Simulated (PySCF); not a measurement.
# C$_{5}$H$_{4}$O$_{2}$ (SMILES O=Cc1ccco1): what the fields show

The calculation's input:

```
{"job": {"xc": "WP04", "basis": "pcSseg-1", "solvent": "chloroform", "kind": "nmr", "pop": true}, "charge": 0, "multiplicity": 1}
O      2.820558     0.690229    -0.086547
C      2.045144    -0.226711     0.029165
C      0.603076    -0.106215     0.011711
C     -0.218594     0.993714    -0.127981
C     -1.536816     0.510252    -0.068777
C     -1.430013    -0.843048     0.101514
O     -0.154948    -1.222361     0.151079
H      2.388520    -1.270328     0.163193
H      0.106312     2.005738    -0.254513
H     -2.440882     1.078881    -0.141589
H     -2.176931    -1.607481     0.196782
```

Launched as:

```sh
OMP_NUM_THREADS=1 python ens_run.py task.json out
```

Geometry: GFN2-xTB.

All numbers below come from WP04/pcSseg-1, SCF density, in a chloroform solvent model, non-relativistic (PySCF 2.14.0).

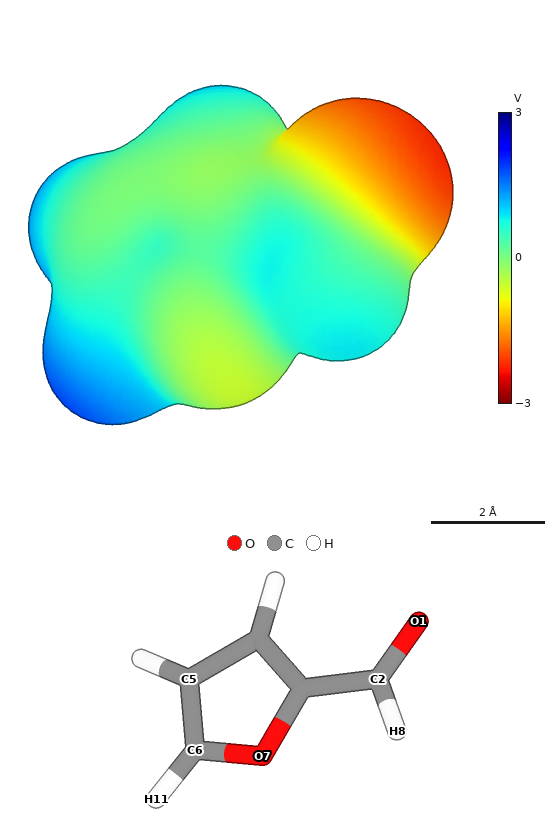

Figure 1. The electrostatic potential painted on the density surface at 0.002 e/bohr³, seen at a tilt; red is negative and blue positive. The bare structure is drawn below in the same view.

Describe the electrostatic potential map.

Answer. The most negative region (about −2.2 V, or −51 kcal/mol for a unit charge) lies over O1, the most positive (about +1.8 V, or +42 kcal/mol for a unit charge) over H11. O1 is a likely acceptor of a hydrogen bond.

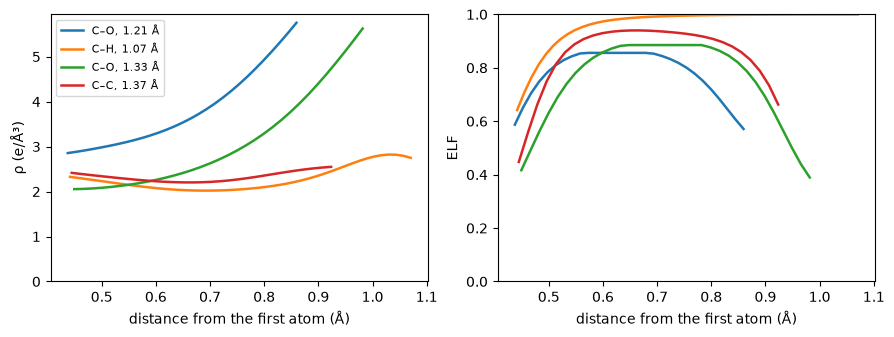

Figure 2. Electron density and ELF along straight lines between neighbouring atoms. The curves leave out the atomic cores.

Compare the contacts.

Answer. C–O (1.21 Å): ρ is about 3.3 e/Å³ halfway; the ELF peaks at about 0.85 between the atoms; a multiple bond.
C–H (1.07 Å): ρ is about 2.2 e/Å³ halfway; the ELF climbs to about 1 towards the hydrogen, as it does in any bond to H (a covalent bond by its length).
C–O (1.33 Å): the density is about 2.5 e/Å³ at the midpoint; the ELF peaks at about 0.90 between the atoms (a polar covalent bond).
C–C (1.37 Å): ρ is about 2.2 e/Å³ halfway; the ELF peaks at about 0.95 between the atoms: a covalent bond.

The WP04/pcSseg-1 NMR shielding run behind this (11 atoms in its input) took 15 s on one thread of Arm Neoverse V1, with a peak memory of 0.73 GiB. The host was shared with other jobs, which can slow a run.
